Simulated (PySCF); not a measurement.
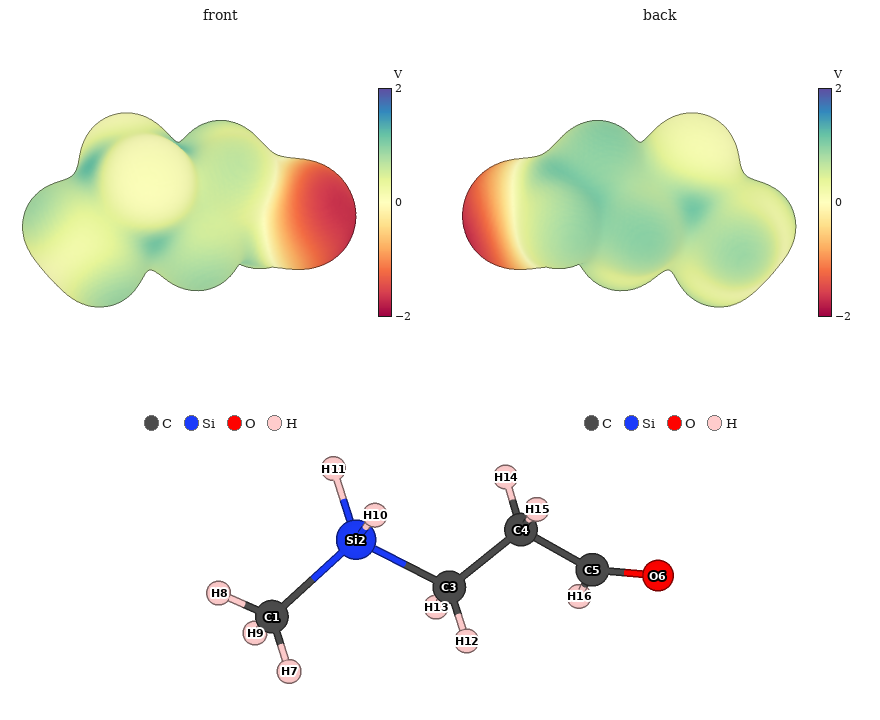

Figure. C₄H₁₀OSi (SMILES C[SiH2]CCC=O). The electrostatic potential painted on the density surface at 0.002 e/bohr³, seen from the front and from behind; red is negative and blue positive. The bare structure is drawn below in the same view.

Geometry: GFN2-xTB.

All numbers below come from PBE0/pcSseg-1, SCF density, gas phase, non-relativistic (PySCF).

```xyz
16

C     2.6867    0.0066   -0.6221
Si    1.2068   -0.6506    0.3644
C    -0.3567    0.2909   -0.1928
C    -1.6133   -0.1704    0.5458
C    -2.8100    0.5950    0.0681
O    -3.5749    1.2059    0.7596
H     2.8044    1.0794   -0.4977
H     3.6085   -0.4635   -0.2948
H     2.5773   -0.1910   -1.6848
H     1.4093   -0.4383    1.8021
H     1.0125   -2.0836    0.1030
H    -0.2254    1.3615   -0.0249
H    -0.5104    0.1624   -1.2662
H    -1.7866   -1.2299    0.3411
H    -1.5034   -0.0389    1.6228
H    -2.9324    0.5736   -1.0349
```

Describe the electrostatic potential map.

The most negative region (about −1.7 V) lies over O6, the most positive (about +1.1 V) over Si2, C4 and C5. O6 is a likely acceptor of a hydrogen bond.

The PBE0/pcSseg-1 NMR shielding run behind this (16 atoms in its input) took 29 s (wall time) on one thread of Arm Neoverse V1, with a peak memory of 0.73 GiB. The host was shared with other jobs.
